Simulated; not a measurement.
Run report: Lu, single-point calculation

Lu (Fd-3m, 2 atoms in the cell), set up with DFT, LDA, plane waves, PAW.

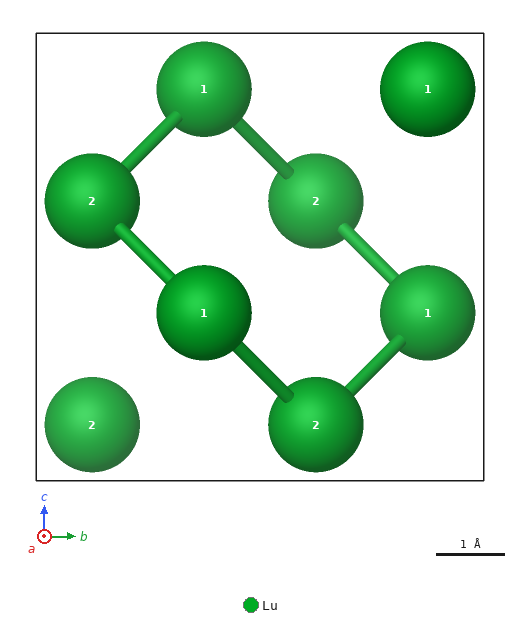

Figure 1. The structure (ball-and-stick view of the cell 4 times as large as that of the calculation, set on its symmetry axes, along the a axis; atoms are numbered from 1 in the order of the input). An atom can appear more than once, as a periodic image.

## Input file
```yaml
crystal:
  lattice:
    - [0.0, 3.3129521923, 3.3129521923]
    - [3.3129521923, 0.0, 3.3129521923]
    - [3.3129521923, 3.3129521923, 0.0]
  atoms:
    - { symbol: Lu, position: [-0.125, -0.125, -0.125] }
    - { symbol: Lu, position: [0.125, 0.125, 0.125] }
kpoints:
  mp_grid: { grid: [12, 12, 12] }
scf:
  occupations: { method: fermi_dirac, width: 0.05 }
  mixing: { algorithm: anderson, beta: 1.5, ndim: 1, preconditioner: none }
  max_iter: 60
hamiltonian:
  xc: lda
  pseudopotentials: { kind: paw }
output:
  forces: true
  stress: true
  eigenvalues: true
  populations: true
```

Command:
```bash
dft run input.yaml --threads 1 --pin off --max-ram 2048MiB --backend cpu --events-out ev --progress --plain --runs-dir out
```

## Log
```
Error: invalid value for `scf.mixing.beta`: must be finite and in (0, 1]; got 1.5
```

## Outcome

```json
{"quantity": "outcome", "value": "refused by the program"}
{"quantity": "space group (tolerance 0.01 Å)", "value": "Fd-3m (227)"}
{"quantity": "hardware", "value": "1 thread of Arm Neoverse V1, 112 GiB of memory available, shared host"}
```

A setting was made wrong on purpose: mixing far too strong (`scf.mixing`). Undamped mixing lets the charge slosh. The program refused the input: “invalid value for `scf.mixing.beta`: must be finite and in (0, 1]; got 1.5”

Timing: the run behind this (2 atoms in its input) lasted 0.03 s of wall time on one thread of Arm Neoverse V1. The machine was shared, so the time is rough. The program was a development build.
